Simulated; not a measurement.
# CO on Ca(100): change of the work function, part 2 of 6

Wanted: Δφ(θ) for CO/Ca(100), starting from the hollow site.

Plane-wave DFT, LDA, built-in PAW (the session's first sound run).

So far, work function, upper face (eV): step 2 (the clean slab) 2.87.

## (3) The covered slab, k-mesh 3×3×1, coverage 0.111 ML

System of this step: CO/Ca(100). The cell holds 38 atoms: 36 Ca, 1 C and 1 O. Its edges and angles: a = 11.837 Å, b = 11.837 Å, c = 27.414 Å, α = 90.0°, β = 90.0°, γ = 90.0°. Vacuum lies along c.

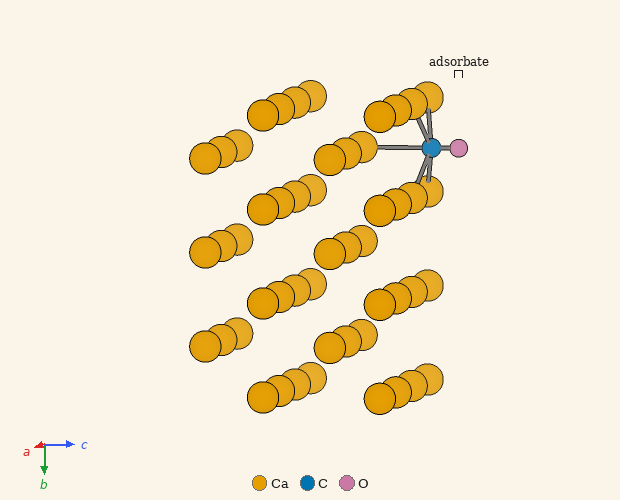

The cell of this step (calcium orange, carbon blue, oxygen pink). Bonds to atoms that aren't drawn are left out. Some periodic images of atoms are drawn too.

The clean slab as it ended is repeated in the plane and the adsorbate is set on one face; the cell's size fixes the coverage, and the k-mesh shrinks with it to keep the sampling density about even. Adsorbate and upper layers relax, since the dipole depends on the height.

File input.yaml:

```yaml
crystal:
  lattice:
    - [11.836967517, 0.0, 0.0]
    - [0.0, 11.836967517, 0.0]
    - [0.0, 0.0, 27.4136778104]
  atoms:
    - { symbol: Ca, position: [0.1666666667, 0.1666666667, 0.3283032675] }
    - { symbol: Ca, position: [0.0, 0.0, 0.4300772805] }
    - { symbol: Ca, position: [0.1666666667, 0.1666666667, 0.5212959414] }
    - { symbol: Ca, position: [0.0, 0.0, 0.6111430187] }
    - { symbol: Ca, position: [0.1666666667, 0.5, 0.3283032675] }
    - { symbol: Ca, position: [0.0, 0.3333333333, 0.4300772805] }
    - { symbol: Ca, position: [0.1666666667, 0.5, 0.5212959414] }
    - { symbol: Ca, position: [0.0, 0.3333333333, 0.6111430187] }
    - { symbol: Ca, position: [0.1666666667, 0.8333333333, 0.3283032675] }
    - { symbol: Ca, position: [0.0, 0.6666666667, 0.4300772805] }
    - { symbol: Ca, position: [0.1666666667, 0.8333333333, 0.5212959414] }
    - { symbol: Ca, position: [0.0, 0.6666666667, 0.6111430187] }
    - { symbol: Ca, position: [0.5, 0.1666666667, 0.3283032675] }
    - { symbol: Ca, position: [0.3333333333, 0.0, 0.4300772805] }
    - { symbol: Ca, position: [0.5, 0.1666666667, 0.5212959414] }
    - { symbol: Ca, position: [0.3333333333, 0.0, 0.6111430187] }
    - { symbol: Ca, position: [0.5, 0.5, 0.3283032675] }
    - { symbol: Ca, position: [0.3333333333, 0.3333333333, 0.4300772805] }
    - { symbol: Ca, position: [0.5, 0.5, 0.5212959414] }
    - { symbol: Ca, position: [0.3333333333, 0.3333333333, 0.6111430187] }
    - { symbol: Ca, position: [0.5, 0.8333333333, 0.3283032675] }
    - { symbol: Ca, position: [0.3333333333, 0.6666666667, 0.4300772805] }
    - { symbol: Ca, position: [0.5, 0.8333333333, 0.5212959414] }
    - { symbol: Ca, position: [0.3333333333, 0.6666666667, 0.6111430187] }
    - { symbol: Ca, position: [0.8333333333, 0.1666666667, 0.3283032675] }
    - { symbol: Ca, position: [0.6666666667, 0.0, 0.4300772805] }
    - { symbol: Ca, position: [0.8333333333, 0.1666666667, 0.5212959414] }
    - { symbol: Ca, position: [0.6666666667, 0.0, 0.6111430187] }
    - { symbol: Ca, position: [0.8333333333, 0.5, 0.3283032675] }
    - { symbol: Ca, position: [0.6666666667, 0.3333333333, 0.4300772805] }
    - { symbol: Ca, position: [0.8333333333, 0.5, 0.5212959414] }
    - { symbol: Ca, position: [0.6666666667, 0.3333333333, 0.6111430187] }
    - { symbol: Ca, position: [0.8333333333, 0.8333333333, 0.3283032675] }
    - { symbol: Ca, position: [0.6666666667, 0.6666666667, 0.4300772805] }
    - { symbol: Ca, position: [0.8333333333, 0.8333333333, 0.5212959414] }
    - { symbol: Ca, position: [0.6666666667, 0.6666666667, 0.6111430187] }
    - { symbol: C, position: [0.1666666667, 0.1666666667, 0.6293820891] }
    - { symbol: O, position: [0.1666666667, 0.1666666667, 0.6716967325] }
kpoints:
  mp_grid: { grid: [3, 3, 1] }
hamiltonian:
  xc: lda
scf:
  occupations: { method: fermi_dirac, width: 0.1 }
  convergence: { dr2_threshold: 1.0e-08 }
efield:
  axis: 3
  dipole_correction: true
  ramp_position: 0.97
  ramp_width: 0.06
relax:
  f_tol: 0.02
  max_steps: 60
  constraints:
    - { sites: [0, 1, 4, 5, 8, 9, 12, 13, 16, 17, 20, 21, 24, 25, 28, 29, 32, 33] }
output:
  bader: true
  write_potential: true
  write_density: true
  volumetric_format: npy
```

Run with:

```bash
$ dft run input.yaml --threads 4 --pin off --max-ram 12288MiB --backend cpu --events-out ev --progress --plain --runs-dir out
```

Numbers of over 12 decimals in the logs are rounded to 6 here.

Output:

```text
[...]
Crystal: 38 atoms, lattice volume = 3841.035 Å³
Basis set: ecut = 420 eV, 75091 PW (Γ)
Bands: 223, of which v1, the nominal top of the filled ones, is band 185 counted from 1 (184 counted from 0)
Symmetry: 8 space group operations
[...]
k-points: 3 of 9
[...]
SCF iter   1: F=—  HF=-64601.663756 eV  |F-HF|=—  |Δ(HF+E_count)|=         —  Δρ=3.31e-3  dr2=2.62e0  ethr=1.77e-3  p=-0.059 e·Å  D=-2.76e-3 V/Å  ΔV_dip=0.08 eV  dr2_dipole=6.07e-1  V_vac-E_F(+/−)=2.88/2.80 eV  ⟨swp⟩=23.3  Hψ=5762  notcnv=0
[...]
SCF iter  11: F=-64601.508477 eV  HF=-64601.508477 eV  |F-HF|=4.95e-10  |Δ(HF+E_count)|=   2.25e-8  Δρ=1.71e-7  dr2=1.87e-9  ethr=2.70e-12  p=-0.016 e·Å  D=-7.47e-4 V/Å  ΔV_dip=0.02 eV  dr2_dipole=1.12e-13  V_vac-E_F(+/−)=2.95/2.93 eV  ⟨swp⟩=18.3  Hψ=6223  notcnv=0
SCF 1 converged in 11 iterations: F = -64601.508477 eV  dr2 = 1.87e-9
[...]
relax step   1: F+E_penalty+E_count = -64601.50847746 eV  Δ(F+E_penalty+E_count) = +0.000e0 eV  max|allowed force component| = 5.566e0 eV/Å  Δτ_max = 0.0000 Å  (11 SCF iters, accepted)
[...]
SCF iter  11: F=-64602.028293 eV  HF=-64602.028293 eV  |F-HF|=1.87e-9  |Δ(HF+E_count)|=   1.28e-8  Δρ=2.95e-7  dr2=6.96e-9  ethr=2.70e-12  p=-0.042 e·Å  D=-1.97e-3 V/Å  ΔV_dip=0.05 eV  dr2_dipole=7.76e-12  V_vac-E_F(+/−)=2.99/2.93 eV  ⟨swp⟩=12.0  Hψ=4551  notcnv=0
SCF 2 converged in 11 iterations: F = -64602.028293 eV  dr2 = 6.96e-9
[...]
relax step   2: F+E_penalty+E_count = -64602.02829291 eV  Δ(F+E_penalty+E_count) = -5.198e-1 eV  max|allowed force component| = 3.464e0 eV/Å  Δτ_max = 0.1924 Å  (11 SCF iters, accepted)
[...]
SCF iter  12: F=-64602.379941 eV  HF=-64602.379941 eV  |F-HF|=8.73e-11  |Δ(HF+E_count)|=   5.95e-9  Δρ=1.18e-7  dr2=1.29e-9  ethr=2.70e-12  p=-0.066 e·Å  D=-3.11e-3 V/Å  ΔV_dip=0.09 eV  dr2_dipole=9.12e-12  V_vac-E_F(+/−)=3.02/2.93 eV  ⟨swp⟩=13.3  Hψ=5363  notcnv=0
SCF 3 converged in 12 iterations: F = -64602.379941 eV  dr2 = 1.29e-9
relax step   3: F+E_penalty+E_count = -64602.37994062 eV  Δ(F+E_penalty+E_count) = -3.516e-1 eV  max|allowed force component| = 1.013e0 eV/Å  Δτ_max = 0.1947 Å  (12 SCF iters, accepted)
[...]
relax step   4: F+E_penalty+E_count = -64602.79837287 eV  Δ(F+E_penalty+E_count) = -4.184e-1 eV  max|allowed force component| = 9.778e-1 eV/Å  Δτ_max = 0.1947 Å  (10 SCF iters, accepted)
[...]
relax step   5: F+E_penalty+E_count = -64603.24845769 eV  Δ(F+E_penalty+E_count) = -4.501e-1 eV  max|allowed force component| = 1.016e0 eV/Å  Δτ_max = 0.1924 Å  (9 SCF iters, accepted)
[...]
relax step   6: F+E_penalty+E_count = -64603.39923269 eV  Δ(F+E_penalty+E_count) = -1.508e-1 eV  max|allowed force component| = 7.553e-1 eV/Å  Δτ_max = 0.1949 Å  (10 SCF iters, accepted)
[...]
relax step   7: F+E_penalty+E_count = -64603.42397075 eV  Δ(F+E_penalty+E_count) = -2.474e-2 eV  max|allowed force component| = 2.303e-1 eV/Å  Δτ_max = 0.1135 Å  (10 SCF iters, accepted)
[...]
relax step   8: F+E_penalty+E_count = -64603.42853386 eV  Δ(F+E_penalty+E_count) = -4.563e-3 eV  max|allowed force component| = 2.839e-2 eV/Å  Δτ_max = 0.0426 Å  (8 SCF iters, accepted)
[...]
relax step   9: F+E_penalty+E_count = -64603.42864622 eV  Δ(F+E_penalty+E_count) = -1.124e-4 eV  max|allowed force component| = 6.041e-2 eV/Å  Δτ_max = 0.0111 Å  (8 SCF iters, accepted)
SCF iter   1: F=—  HF=-64603.428268 eV  |F-HF|=—  |Δ(HF+E_count)|=         —  Δρ=5.35e-5  dr2=1.10e-4  ethr=2.99e-7  p=0.007 e·Å  D=3.07e-4 V/Å  ΔV_dip=-0.01 eV  dr2_dipole=4.98e-6  V_vac-E_F(+/−)=2.92/2.93 eV  ⟨swp⟩=3.0  Hψ=1355  notcnv=0
[...]
SCF iter   6: F=-64603.428729 eV  HF=-64603.428729 eV  |F-HF|=2.52e-9  |Δ(HF+E_count)|=   6.87e-9  Δρ=2.59e-7  dr2=5.69e-9  ethr=2.70e-12  p=0.006 e·Å  D=2.85e-4 V/Å  ΔV_dip=-0.01 eV  dr2_dipole=2.45e-10  V_vac-E_F(+/−)=2.92/2.93 eV  ⟨swp⟩=11.0  Hψ=4291  notcnv=0
SCF 10 converged in 6 iterations: F = -64603.428729 eV  dr2 = 5.69e-9
relax step  10: F+E_penalty+E_count = -64603.42872891 eV  Δ(F+E_penalty+E_count) = -8.269e-5 eV  max|allowed force component| = 1.756e-2 eV/Å  Δτ_max = 0.0021 Å  (6 SCF iters, accepted)
NSCF: frozen V_eff on 3 k-points
[...]
SCF converged after 6 iterations
Free energy (F): -64603.428729 eV
[...]
Internal energy: -64601.962221 eV  (E = F + TS)
E sigma→0 (E₀):  -64602.695475 eV
Entropy (-TS):   -1.466508 eV (-38.592 meV/atom)
Fermi energy:    0.224026 eV
Dipole field:    D = 0.000289 V/Å  (p = 0.006143 e·Å, saw-weighted, corrected)
Work function:   Φ+ = 2.9192 eV   Φ− = 2.9271 eV
[...]
--- Forces (eV/Å), atoms counted from 1 ---
  atom   1  Ca     0.00000000     0.00000000     0.31058565
  atom   2  Ca    -0.06575368    -0.06575368    -0.39743886
  atom   3  Ca     0.00000000     0.00000000    -0.00445794
  atom   4  Ca     0.00366843     0.00366843    -0.00025506
  atom   5  Ca     0.00000000     0.00451145     0.28855247
  atom   6  Ca    -0.06575368     0.06575368    -0.39743886
  atom   7  Ca     0.00000000    -0.00050551     0.00004474
  atom   8  Ca     0.00366843    -0.00366843    -0.00025506
  atom   9  Ca     0.00000000    -0.00451145     0.28855247
  atom  10  Ca    -0.00538195     0.00000000    -0.21771552
  atom  11  Ca     0.00000000     0.00050551     0.00004474
  atom  12  Ca     0.00005775     0.00000000     0.00061662
  atom  13  Ca     0.00451145     0.00000000     0.28855247
  atom  14  Ca     0.06575368    -0.06575368    -0.39743886
  atom  15  Ca    -0.00050551     0.00000000     0.00004474
  atom  16  Ca    -0.00366843     0.00366843    -0.00025506
  atom  17  Ca     0.00160551     0.00160551     0.28773257
  atom  18  Ca     0.06575368     0.06575368    -0.39743886
  atom  19  Ca    -0.00024059    -0.00024059     0.00005091
  atom  20  Ca    -0.00366843    -0.00366843    -0.00025506
  atom  21  Ca     0.00160551    -0.00160551     0.28773257
  atom  22  Ca     0.00538195     0.00000000    -0.21771552
  atom  23  Ca    -0.00024059     0.00024059     0.00005091
  atom  24  Ca    -0.00005775     0.00000000     0.00061662
  atom  25  Ca    -0.00451145     0.00000000     0.28855247
  atom  26  Ca     0.00000000    -0.00538195    -0.21771552
  atom  27  Ca     0.00050551     0.00000000     0.00004474
  atom  28  Ca     0.00000000     0.00005775     0.00061662
  atom  29  Ca    -0.00160551     0.00160551     0.28773257
  atom  30  Ca     0.00000000     0.00538195    -0.21771552
  atom  31  Ca     0.00024059    -0.00024059     0.00005091
  atom  32  Ca     0.00000000    -0.00005775     0.00061662
  atom  33  Ca    -0.00160551    -0.00160551     0.28773257
  atom  34  Ca     0.00000000     0.00000000    -0.15599917
  atom  35  Ca     0.00024059     0.00024059     0.00005091
  atom  36  Ca     0.00000000     0.00000000     0.00041575
  atom  37  C      0.00000000     0.00000000     0.01756275
  atom  38  O      0.00000000     0.00000000    -0.01429445
  max |Σ_I F_I| component: 1.64e-4 eV/Å
--- Band table (eV) ---
  k-point 0: bands = [... 181 lower, 0.0989, 0.1331, 0.2217, 0.2624, 0.2624, 0.2846, 0.3055, 0.3055, ... 34 higher]
  k-point 1: bands = [... 181 lower, 0.1657, 0.1834, 0.2488, 0.2967, 0.3069, 0.3079, 0.3248, 0.3782, ... 34 higher]
  k-point 2: bands = [... 181 lower, -0.0111, 0.1100, 0.1261, 0.1467, 0.2267, 0.2508, 0.2672, 0.2827, ... 34 higher]
--- Relaxed structure (10 steps of the walk, 10 accepted, 0 SCFs on fresh bases) ---
  F+E_penalty+E_count = -64603.42872891 eV   max|allowed force component| = 1.756e-2 eV/Å
  atoms:
    - { symbol: Ca, position: [0.166667, 0.166667, 0.328303] }
    - { symbol: Ca, position: [1.6666679732231004e-11, 1.6666679732231004e-11, 0.4300772805] }
    - { symbol: Ca, position: [0.166667, 0.166667, 0.515741] }
    - { symbol: Ca, position: [0.027180, 0.027180, 0.617649] }
    - { symbol: Ca, position: [0.166667, 0.500000, 0.328303] }
    - { symbol: Ca, position: [1.6666679732231004e-11, 0.333333, 0.4300772805] }
    - { symbol: Ca, position: [0.166667, 0.498756, 0.523634] }
    - { symbol: Ca, position: [0.027180, 0.306153, 0.617649] }
    - { symbol: Ca, position: [0.166667, 0.833333, 0.328303] }
    - { symbol: Ca, position: [1.6666679732231004e-11, 0.666667, 0.4300772805] }
    - { symbol: Ca, position: [0.166667, 0.834578, 0.523634] }
    - { symbol: Ca, position: [0.00290005, 0.666667, 0.614056] }
    - { symbol: Ca, position: [0.500000, 0.166667, 0.328303] }
    - { symbol: Ca, position: [0.333333, 1.6666679732231004e-11, 0.4300772805] }
    - { symbol: Ca, position: [0.498756, 0.166667, 0.523634] }
    - { symbol: Ca, position: [0.306153, 0.027180, 0.617649] }
    - { symbol: Ca, position: [0.500000, 0.500000, 0.328303] }
    - { symbol: Ca, position: [0.333333, 0.333333, 0.4300772805] }
    - { symbol: Ca, position: [0.496325, 0.496325, 0.524260] }
    - { symbol: Ca, position: [0.306153, 0.306153, 0.617649] }
    - { symbol: Ca, position: [0.500000, 0.833333, 0.328303] }
    - { symbol: Ca, position: [0.333333, 0.666667, 0.4300772805] }
    - { symbol: Ca, position: [0.496325, 0.837008, 0.524260] }
    - { symbol: Ca, position: [0.330433, 0.666667, 0.614056] }
    - { symbol: Ca, position: [0.833333, 0.166667, 0.328303] }
    - { symbol: Ca, position: [0.666667, 1.6666679732231004e-11, 0.4300772805] }
    - { symbol: Ca, position: [0.834578, 0.166667, 0.523634] }
    - { symbol: Ca, position: [0.666667, 0.00290005, 0.614056] }
    - { symbol: Ca, position: [0.833333, 0.500000, 0.328303] }
    - { symbol: Ca, position: [0.666667, 0.333333, 0.4300772805] }
    - { symbol: Ca, position: [0.837008, 0.496325, 0.524260] }
    - { symbol: Ca, position: [0.666667, 0.330433, 0.614056] }
    - { symbol: Ca, position: [0.833333, 0.833333, 0.328303] }
    - { symbol: Ca, position: [0.666667, 0.666667, 0.4300772805] }
    - { symbol: Ca, position: [0.837008, 0.837008, 0.524260] }
    - { symbol: Ca, position: [0.666667, 0.666667, 0.610776] }
    - { symbol: C, position: [0.166667, 0.166667, 0.594824] }
    - { symbol: O, position: [0.166667, 0.166667, 0.646247] }
--- Bader charges: 38 sites ---
  site symbol  charge [e]  shift [e]
     0     Ca     -0.1163     0.0000
     1     Ca      0.0521     0.0000
     2     Ca      0.7338     0.0005
     3     Ca      0.5621     0.0003
     4     Ca     -0.1375     0.0000
     5     Ca      0.0521     0.0000
     6     Ca      0.0801     0.0000
     7     Ca      0.5621     0.0003
     8     Ca     -0.1375     0.0000
     9     Ca      0.1712     0.0000
    10     Ca      0.0801     0.0000
    11     Ca     -0.2218     0.0000
    12     Ca     -0.1375     0.0000
    13     Ca      0.0521     0.0000
    14     Ca      0.0801     0.0000
    15     Ca      0.5621     0.0003
    16     Ca     -0.1364     0.0000
    17     Ca      0.0521     0.0000
    18     Ca      0.1321     0.0000
    19     Ca      0.5621     0.0003
    20     Ca     -0.1364     0.0000
    21     Ca      0.1712     0.0000
    22     Ca      0.1321     0.0000
    23     Ca     -0.2218     0.0000
    24     Ca     -0.1375     0.0000
    25     Ca      0.1712     0.0000
    26     Ca      0.0801     0.0000
    27     Ca     -0.2218     0.0000
    28     Ca     -0.1364     0.0000
    29     Ca      0.1712     0.0000
    30     Ca      0.1321     0.0000
    31     Ca     -0.2218     0.0000
    32     Ca     -0.1364     0.0000
    33     Ca      0.1640     0.0000
    34     Ca      0.1321     0.0000
    35     Ca     -0.1917     0.0000
    36      C     -1.2690     0.0033
    37      O     -1.3289     0.0049
  estimated error of the sums over rays = 6.8e-4 e
```

It took 15 min on 4 threads of Arm Neoverse V2, shared host; peak memory 10 GiB.

Relaxation path:

```csv
step,energy less that of the first step (eV),largest force component (eV/Å)
1,0.0000,5.5664
2,-0.5198,3.4639
3,-0.8715,1.0129
4,-1.2899,0.9778
5,-1.7400,1.0164
6,-1.8908,0.7553
7,-1.9155,0.2303
8,-1.9201,0.0284
9,-1.9202,0.0604
10,-1.9203,0.0176
```

Forces are held to the 8 operations that the run works with; a distortion that breaks them can't arise in this run.

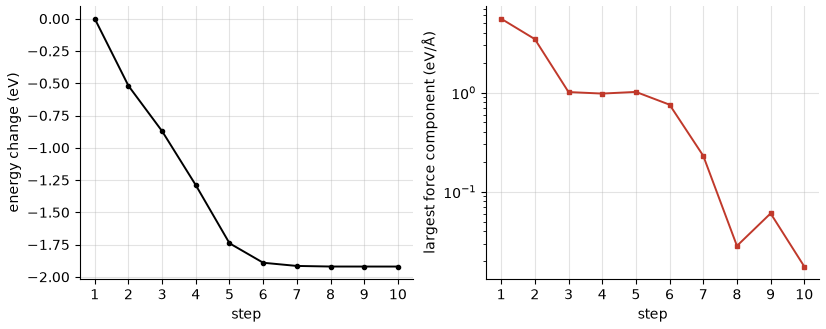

Energy and largest force along the relaxation.

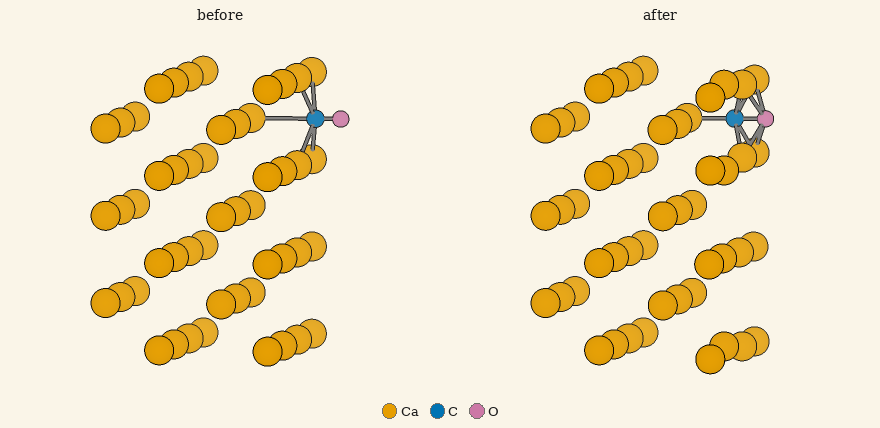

Before and after, at one scale. Bonds to atoms that aren't drawn are left out.

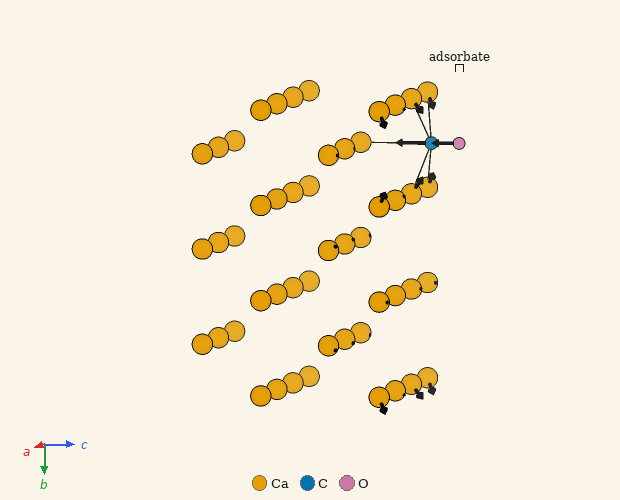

Displacements in the relaxation, exaggerated; the longest in the cell stands for 0.95 Å. Bonds to atoms that aren't drawn are left out. Some periodic images of atoms are drawn too.

The atoms that moved most (Å):

```csv
atom,dx,dy,dz,length
C37,0.000,0.000,-0.947,0.947
O38,0.000,0.000,-0.698,0.698
Ca4,0.322,0.322,0.178,0.489
Ca8,0.322,-0.322,0.178,0.489
Ca16,-0.322,0.322,0.178,0.489
Ca20,-0.322,-0.322,0.178,0.489
Ca3,0.000,0.000,-0.152,0.152
Ca35,0.043,0.043,0.081,0.102
```

The relaxed structure:

```xyz
38
Lattice="11.8370 0.0000 0.0000 0.0000 11.8370 0.0000 0.0000 0.0000 27.4137" Properties=species:S:1:pos:R:3
Ca    1.9728    1.9728    9.0000
Ca    0.0000    0.0000   11.7900
Ca    1.9728    1.9728   14.1383
Ca    0.3217    0.3217   16.9320
Ca    1.9728    5.9185    9.0000
Ca    0.0000    3.9457   11.7900
Ca    1.9728    5.9038   14.3547
Ca    0.3217    3.6239   16.9320
Ca    1.9728    9.8641    9.0000
Ca    0.0000    7.8913   11.7900
Ca    1.9728    9.8789   14.3547
Ca    0.0343    7.8913   16.8335
Ca    5.9185    1.9728    9.0000
Ca    3.9457    0.0000   11.7900
Ca    5.9038    1.9728   14.3547
Ca    3.6239    0.3217   16.9320
Ca    5.9185    5.9185    9.0000
Ca    3.9457    3.9457   11.7900
Ca    5.8750    5.8750   14.3719
Ca    3.6239    3.6239   16.9320
Ca    5.9185    9.8641    9.0000
Ca    3.9457    7.8913   11.7900
Ca    5.8750    9.9076   14.3719
Ca    3.9113    7.8913   16.8335
Ca    9.8641    1.9728    9.0000
Ca    7.8913    0.0000   11.7900
Ca    9.8789    1.9728   14.3547
Ca    7.8913    0.0343   16.8335
Ca    9.8641    5.9185    9.0000
Ca    7.8913    3.9457   11.7900
Ca    9.9076    5.8750   14.3719
Ca    7.8913    3.9113   16.8335
Ca    9.8641    9.8641    9.0000
Ca    7.8913    7.8913   11.7900
Ca    9.9076    9.9076   14.3719
Ca    7.8913    7.8913   16.7436
C     1.9728    1.9728   16.3063
O     1.9728    1.9728   17.7160
```

Numbers from this step:

```yaml
energy_at_zero_smearing: -64602.6955 eV
work_function_upper_face: 2.919 eV
dipole_along_the_normal: 0.006143 e·Å
```

Running mean over 2.79 Å of the planar mean; the ramp of the sawtooth is left out. Electron's electrostatic potential energy less the Fermi level against z:

```csv
z (Å),electron's electrostatic potential energy less the Fermi level (eV)
4,2.92
6,2.69
8,-1.70
10,-2.69
12,-2.74
14,-2.76
16,-3.49
18,-1.32
20,2.76
22,2.92
24,2.92
```

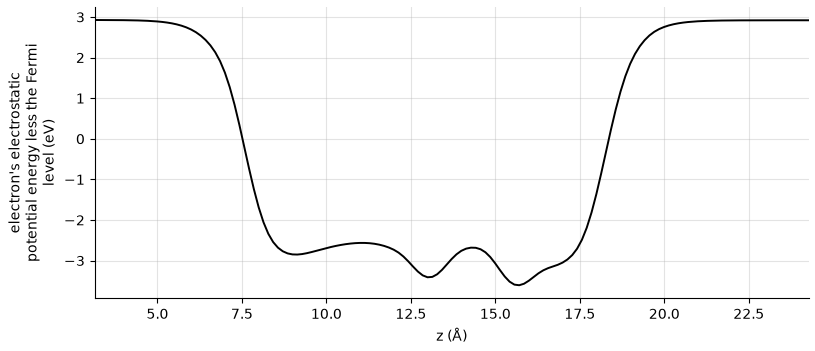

Electron's electrostatic potential energy less the Fermi level, plotted against z.

The relaxation took 10 steps and lowered the energy by 1.9 eV; the largest force on the free atoms ends at 0.018 eV/Å.

The covered face has 2.92 eV, +0.05 eV against the clean one; the bare back face has moved by +0.01 eV, a measure of how thin the slab is. The added atoms end 0.1 Å over the highest substrate atom on average, so this is no overlayer any more.

(Part 2 of 6 ends here.)

[Logs are printed without paths, hosts, clocks, repeated set-up lines and the standing remarks that a program may print on its own settings, such as how far it seeks lower states.]

[Hosts, paths, dates, database ids (printed as entryN), source tags and the programs' standing remarks are cut or masked in the printed files.]

[Maps of the electrostatic potential energy from the program leave out the sawtooth potential of an applied field or a dipole correction, so their vacuum need not be flat; planar profiles and work functions include it.]
